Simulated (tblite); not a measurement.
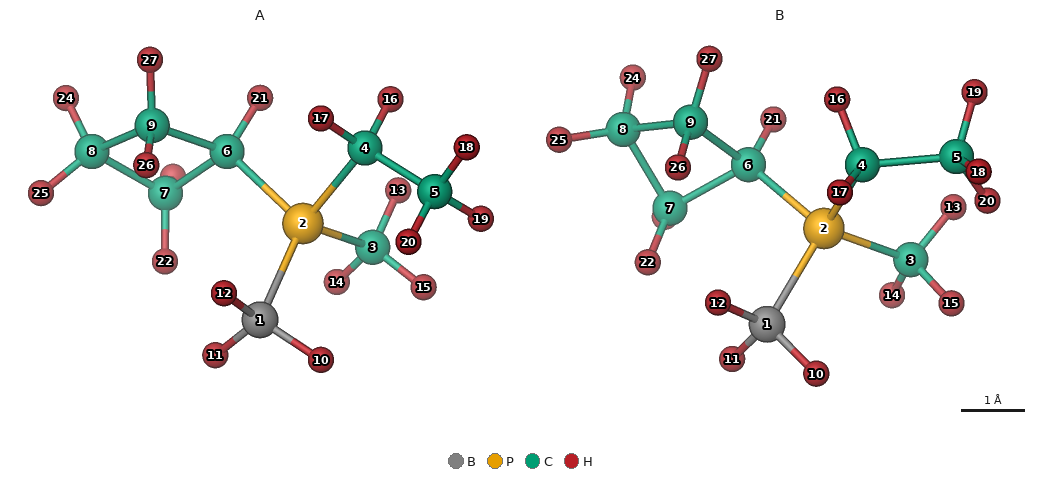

Two geometries of C7H18BP, drawn at one scale. One is the start of a relaxation, the other its converged end. Style: ball-and-stick. Shown at a tilt.

These are results of tblite 0.8.0, GFN2-xTB geometry optimisation, gas phase, not measurements. 

### Which of the two is the end point?

Structure A is the relaxed one. The atom that moves furthest after the best rigid fit is an H atom (2.11 Å). By element the largest moves are H 2.11 Å, C 0.74 Å, B 0.43 Å, P 0.12 Å. Some distances before and after: C–P 1.779 → 1.837 Å, C–P 1.792 → 1.848 Å, C–H 1.133 → 1.088 Å, B–P 1.888 → 1.922 Å. Bond angles that change, for instance: C–P–C 114.2° → 101.0°, B–P–C 107.5° → 118.2°, H–C–H 117.0° → 109.0°. Among other motions, torsion angles change about C–P by about 60°, C–C by about 45°, C–P by about 30°. After 215 geometry steps the energy has fallen by 123.4 kJ/mol.
